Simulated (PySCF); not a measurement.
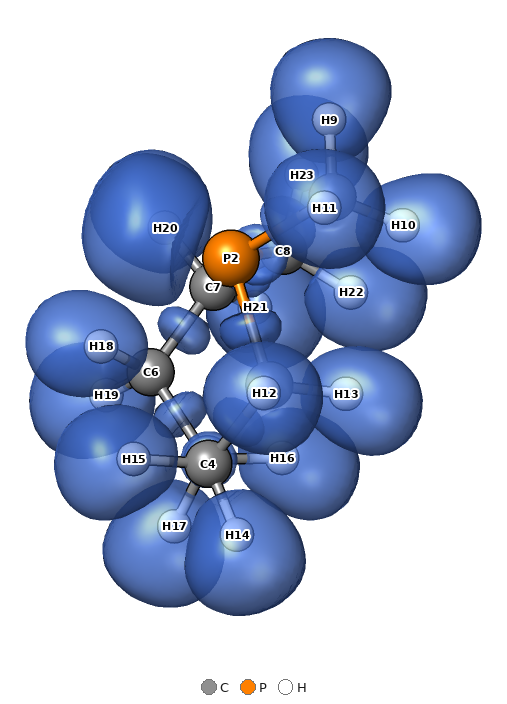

Figure 1: C7H15P (SMILES CP1CCCCCC1). Isosurface of the ELF at 0.85 (blue), seen at an oblique angle. Only the valence region is drawn (cores and ρ < 0.01 e/Å³ removed).

Geometry: GFN2-xTB.

Level of theory: PBE0/pcSseg-1, SCF density, gas phase, non-relativistic (PySCF 2.14.0).

```yaml
atoms:
  - { symbol: C, position_ang: [2.8154, -0.5696, -0.4637] }
  - { symbol: P, position_ang: [1.0335, -0.3951, -0.9416] }
  - { symbol: C, position_ang: [0.7902, 1.3110, -0.2296] }
  - { symbol: C, position_ang: [-0.6416, 1.8293, -0.2906] }
  - { symbol: C, position_ang: [-1.6556, 0.9585, 0.4527] }
  - { symbol: C, position_ang: [-1.9152, -0.3826, -0.2437] }
  - { symbol: C, position_ang: [-1.1831, -1.5734, 0.3730] }
  - { symbol: C, position_ang: [0.3263, -1.3669, 0.4839] }
  - { symbol: H, position_ang: [3.1439, -1.5830, -0.6871] }
  - { symbol: H, position_ang: [2.9690, -0.3655, 0.5955] }
  - { symbol: H, position_ang: [3.4116, 0.1222, -1.0559] }
  - { symbol: H, position_ang: [1.4324, 1.9807, -0.8109] }
  - { symbol: H, position_ang: [1.1485, 1.3159, 0.8055] }
  - { symbol: H, position_ang: [-0.6589, 2.8360, 0.1390] }
  - { symbol: H, position_ang: [-0.9517, 1.9136, -1.3349] }
  - { symbol: H, position_ang: [-1.3164, 0.7912, 1.4767] }
  - { symbol: H, position_ang: [-2.5925, 1.5177, 0.5106] }
  - { symbol: H, position_ang: [-1.6124, -0.2998, -1.2917] }
  - { symbol: H, position_ang: [-2.9855, -0.6016, -0.2303] }
  - { symbol: H, position_ang: [-1.3818, -2.4461, -0.2531] }
  - { symbol: H, position_ang: [-1.5910, -1.7826, 1.3662] }
  - { symbol: H, position_ang: [0.5809, -0.8450, 1.4115] }
  - { symbol: H, position_ang: [0.8291, -2.3378, 0.5016] }
```

Describe the localisation domains.

Answer. At this value the surface marks out five regions between bonded C–C atoms (shared pairs), three regions between bonded C–P atoms (shared pairs), 15 regions around hydrogen nuclei and one lobe on P, pointing away from the bonds (lone pairs).

Values along some short contacts:
C–C (1.52 Å): the ELF peaks at about 0.95 between the atoms, as expected for a shared electron pair. C–P (1.85 Å): the ELF peaks at about 0.95 between the atoms, as expected for a covalent bond.

The PBE0/pcSseg-1 NMR shielding run behind this (23 atoms in its input) took 2.6 min of wall time on one thread (processor not recorded).
